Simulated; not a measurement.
**C2H4SeTe: rigid scan of one bond length from a Python script**

How does the energy of C2H4SeTe change as one bond is stretched? Aim: a rigid scan of one bond length, for C2H4SeTe, run from a script. SMILES: C1[Se]C[Te]1.

Program: the Python package of the program. Level of theory: CAM-B3LYP/def2-SVP. These are calculated values, not measurements.

### 1 The structure

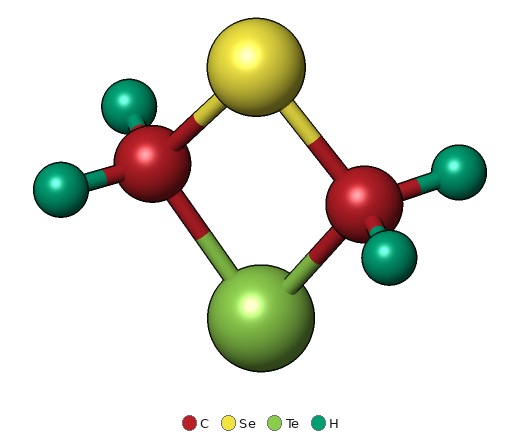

The starting structure, viewed from a chosen angle; carbon red, selenium yellow, tellurium green, hydrogen teal.

No structure file is read: the coordinates are typed or built in the script.

### 2 The code

c2h4sete.py

```python
"""Stretching a bond of C2H4SeTe, the rest held rigid."""

from dataclasses import dataclass

import dft as az
import numpy as np


@dataclass
class Options:
    basis: str = "def2-SVP"
    xc: str = "CAM-B3LYP"


opts = Options()

system = (
    az.Crystal.molecule()
    .atom("C", (-0.5146, 1.0595, -0.3234))
    .atom("Se", (0.8606, 0.7307, 0.9366))
    .atom("C", (0.535, -1.0983, 0.336))
    .atom("Te", (-0.9284, -0.8396, -1.0807))
    .atom("H", (-0.1991, 1.7589, -1.1664))
    .atom("H", (-1.4437, 1.5572, 0.1779))
    .atom("H", (1.5065, -1.5079, -0.1266))
    .atom("H", (0.2759, -1.7176, 1.1908))
)

symbols = [site.symbol for site in system.cartesian_sites]
start = np.array([site.position_ang for site in system.cartesian_sites])
axis = (start[5] - start[0]) / np.linalg.norm(start[5] - start[0])
moving = [5]
lengths, energies = [0.99, 1.07, 1.17, 1.28, 1.46, 1.75, 2.1, 2.57], []
for length in lengths:
    xyz = start.copy()
    xyz[moving] += (length - np.linalg.norm(start[5] - start[0])) * axis
    point = az.Crystal.molecule()
    for symbol, xyz in zip(symbols, xyz):
        point = point.atom(symbol, xyz.tolist())
    calc = point.calculation()
    calc = calc.basis(gaussian=opts.basis).functional(opts.xc)
    summary = calc.run(threads=1).report
    energies.append(summary["free_energy_ev"])
    print(f"r = {length:6.3f} A  E = {energies[-1]:.5f} eV  <S^2> = {abs(summary['mean_field']['state']['spin_squared']):.3f}")

print("energy above the lowest point (eV):", [round(e - min(energies), 3) for e in energies])
```

### 3 The input behind the calls

The package turns the script's settings into the engine's input (first run):

```yaml
crystal:
  periodic: [false, false, false]
  atoms:
    - { symbol: C, position_ang: [-0.5146, 1.0595, -0.3234] }
    - { symbol: Se, position_ang: [0.8606, 0.7307, 0.9366] }
    - { symbol: C, position_ang: [0.535, -1.0983, 0.336] }
    - { symbol: Te, position_ang: [-0.9284, -0.8396, -1.0807] }
    - { symbol: H, position_ang: [-0.1991, 1.7589, -1.1664] }
    - { symbol: H, position_ang: [-1.3026827659739535, 1.4816599317890824, 0.10181352984903974] }
    - { symbol: H, position_ang: [1.5065, -1.5079, -0.1266] }
    - { symbol: H, position_ang: [0.2759, -1.7176, 1.1908] }
basis:
  gaussian:
    orbitals: def2-SVP
hamiltonian:
  xc: cam_b3lyp
```

### 4 Running it

Started as:

```console
$ python c2h4sete.py
```

The program printed:

```text
r =  0.990 A  E = -74772.40969 eV  <S^2> = 0.000
r =  1.070 A  E = -74772.64053 eV  <S^2> = 0.000
r =  1.170 A  E = -74772.58189 eV  <S^2> = 0.000
r =  1.280 A  E = -74772.26667 eV  <S^2> = 0.000
r =  1.460 A  E = -74771.51412 eV  <S^2> = 0.000
r =  1.750 A  E = -74770.24069 eV  <S^2> = 0.000
r =  2.100 A  E = -74768.99003 eV  <S^2> = 0.000
r =  2.570 A  E = -74767.82545 eV  <S^2> = 0.000
energy above the lowest point (eV): [0.231, 0.0, 0.059, 0.374, 1.126, 2.4, 3.651, 4.815]
```

It took 56 s on 1 thread of Intel Xeon Platinum 8259CL at 2.50GHz (Skylake/Cascade Lake), shared host; peak memory 0.37 GiB.

### 5 Inputs of later runs

The engine's inputs for some of the other runs:

Run 3, against run 1:

```diff
@@ -9 +9 @@
-    - { symbol: H, position_ang: [-1.3026827659739535, 1.4816599317890824, 0.10181352984903974] }
+    - { symbol: H, position_ang: [-1.4459705416055812, 1.5584162830234611, 0.17912508073068334] }
```

Run 5, against run 1:

```diff
@@ -9 +9 @@
-    - { symbol: H, position_ang: [-1.3026827659739535, 1.4816599317890824, 0.10181352984903974] }
+    - { symbol: H, position_ang: [-1.6768230690120929, 1.6820792933455155, 0.3036825793733314] }
```

Run 6, against run 1:

```diff
@@ -9 +9 @@
-    - { symbol: H, position_ang: [-1.3026827659739535, 1.4816599317890824, 0.10181352984903974] }
+    - { symbol: H, position_ang: [-1.9076755964186045, 1.80574230366757, 0.4282400780159794] }
```

Lines on the test bed's own set-up are left out of the output.

### 6 The runs side by side

From the records of these 8 runs:

| run | distance (Å) | energy from run 2 (eV) | SCF cycles | CPU time (s) |
| --- | --- | --- | --- | --- |
| 1 | 0.99 | 0.2308 | 18 | 6.7 |
| 2 | 1.07 | 0.0000 | 17 | 6.4 |
| 3 | 1.17 | 0.0586 | 18 | 6.7 |
| 4 | 1.28 | 0.3739 | 18 | 6.4 |
| 5 | 1.46 | 1.1264 | 18 | 6.6 |
| 6 | 1.75 | 2.3998 | 20 | 7.2 |
| 7 | 2.10 | 3.6505 | 21 | 7.1 |
| 8 | 2.57 | 4.8151 | 21 | 7.5 |

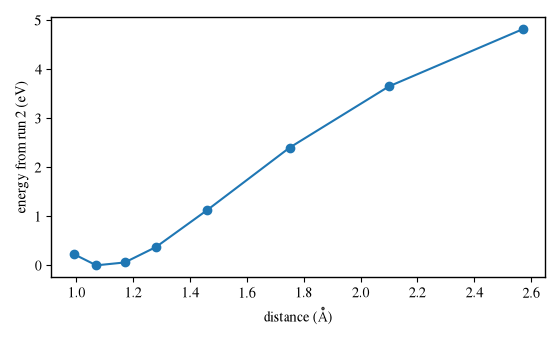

Energy against distance; lines join the points.

### 7 What came out

```
                  quantity     value
             runs compared         8
           range of energy  4.815 eV
lowest point, distance (Å)      1.07
```

What this shows: The lowest point, at 1.07, lies inside the range. The ends stand 0.231 and 4.82 eV above it. The distance scanned is the script's pair 0, 5. The rest of the molecule is held rigid at a force-field or estimated start geometry, and the basis set is modest; single-reference methods fail as a bond breaks. def2 sets replace the cores of elements past krypton by effective core potentials. The orbitals are restricted, so S² is zero by construction. Toward dissociation an unrestricted state lies under the restricted one, by 1 to 2 eV or more.
